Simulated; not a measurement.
# 1T-SnSe₂ 5 layers: how its atoms lie

1T-SnSe₂ 5 layers; a = 3.837 Å in the plane. Cell and atoms were relaxed with PBE with D3(BJ) dispersion.

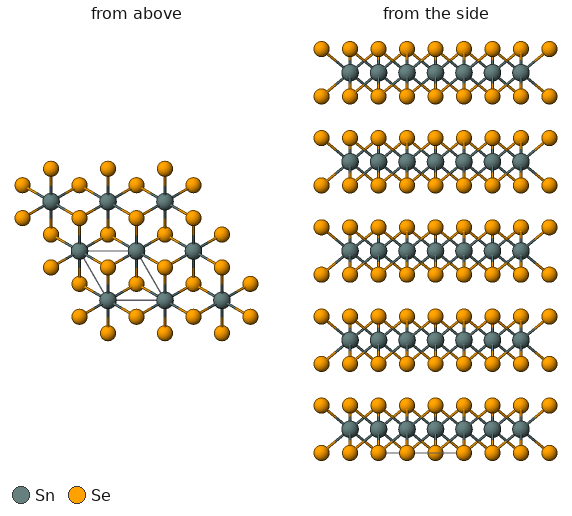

Five layers lie on one another. The gap between them, from the highest nuclei of one to the lowest of the next, measures 2.81 or 2.82 Å, and no bonds cross it. The closest atoms on its two sides are 3.58 Å apart. Around each Sn lie six Se, at the corners of an octahedron, 2.73 Å away. Seen from above, the upper and lower neighbours of Sn show at different places, turned by about 60°, which tells the octahedron from a prism.

Measured cost: 21 min on 4 threads of Arm Neoverse V1, shared host (cell relaxation, PBE-D3(BJ), SnSe2, 15 atoms, k-mesh 12×12×1, cutoff 420 eV).
